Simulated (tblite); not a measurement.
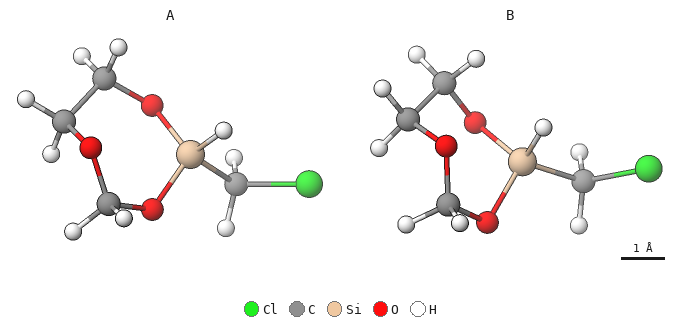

Two geometries of C4H9ClO3Si, drawn at one scale. One is the start of a relaxation, the other its converged end. Style: ball-and-stick. Shown at a tilt.

All numbers below come from GFN2-xTB geometry optimisation, gas phase in tblite. 

Which of the two is the end point?

Structure A is the relaxed one. After 71 geometry steps the energy has fallen by 77.5 kJ/mol. The atom that moves furthest after the best rigid fit is an O atom (0.66 Å). By element the largest moves are O 0.66 Å, H 0.60 Å, Cl 0.54 Å, Si 0.31 Å, C 0.20 Å. Near-neighbour distances that change, for instance: O–Si 2.462 → 2.831 Å, O–Si 1.724 → 1.635 Å, O–Si 1.694 → 1.626 Å, C–O 1.384 → 1.418 Å. Among the angles between lasting bonds that change: Si–O–C 106.8° → 121.8°, Si–O–C 113.7° → 125.1°, Cl–C–H 113.7° → 106.3°. Groups turn about O–Si by about 40°, C–O by about 20°, C–O by about 20°. Cost: 0.59 s on 1 thread of Intel(R) Xeon(R) 6975P-C, on a shared host.
